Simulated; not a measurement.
```sh
dft run in.yaml --threads 2 --pin off --events-out ev --progress --plain --max-ram 4352MiB
```

```yaml
crystal:
  periodic: [false, false, false]
  atoms:
    - {symbol: B, position_ang: [-0.899824, 1.519471, -0.188751]}
    - {symbol: Si, position_ang: [0.183751, -0.139405, 0.062167]}
    - {symbol: N, position_ang: [1.636005, -0.030812, 0.719314]}
    - {symbol: S, position_ang: [-0.863427, -1.853466, -0.636971]}
    - {symbol: H, position_ang: [-1.988994, 1.475503, -0.673719]}
    - {symbol: H, position_ang: [-0.438150, 2.561213, 0.155964]}
    - {symbol: H, position_ang: [2.254980, -0.812970, 0.885531]}
    - {symbol: H, position_ang: [0.115660, -2.719534, -0.323535]}
basis:
  gaussian: {orbitals: def2-TZVPP}
hamiltonian: {xc: {name: B3LYP}, dispersion: d4}
```

What structure does this define?

Formula BH₄NSSi. The point group is Cs. All atoms lie on one plane. Coordination: 1 B trigonal planar; 1 Si trigonal planar; 1 N bent; 1 S bent.

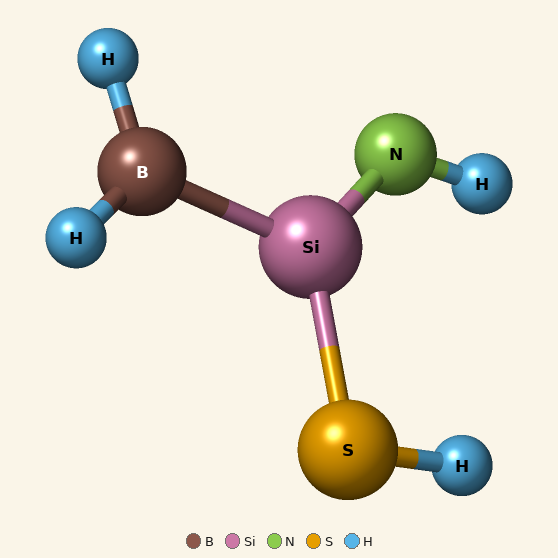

Timing: a run of the B3LYP-D4/def2-TZVPP calculation behind this (8 atoms in its input) took 3.4 s of wall time on 2 threads of Arm Neoverse V2. The host was shared with other jobs. The program was a development build.
